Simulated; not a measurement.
# Layer-resolved density of states of 1T-SbTeI bilayer, like faces together

The density of states of 1T-SbTeI bilayer, like faces together, projected onto the atoms of each layer (PBE-D4, 12 × 12 k-points in the plane). Symbols along the top name the layers, the dashed line is the valence edge. The brightest or darkest 1 % of values share one colour.

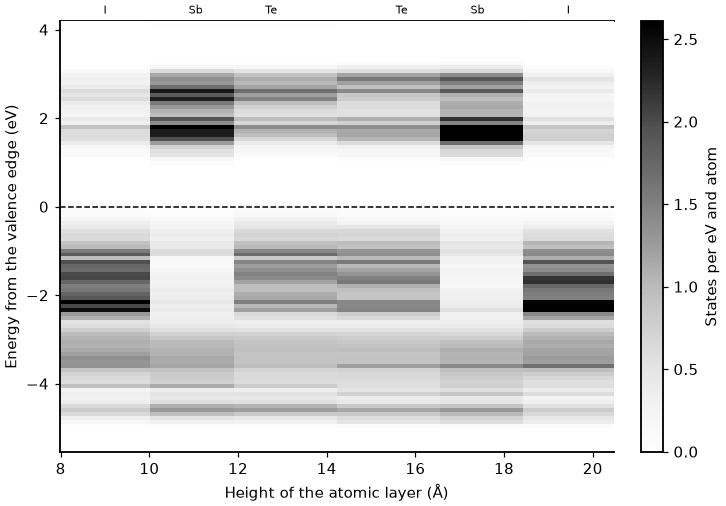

On this mesh of k-points the gap is 0.87 eV, and no layer has states in it. In the top 1 eV of the valence band the Te layer at 12.8 Å has the most states per atom (0.59 per eV), in the lowest 1 eV of the conduction band the Sb layer at 17.4 Å (1.40). Only some of the empty bands were computed, so the map stops below the last of them and may lack states near its top. Spin–orbit coupling is left out. Whether such a sheet can be made isn't tested here.

Measured cost: 45 s on 4 threads of Arm Neoverse V1, shared host (SCF, bands and DOS, PBE-D4, SbTeI, 6 atoms, k-mesh 12×12×1, cutoff 420 eV).
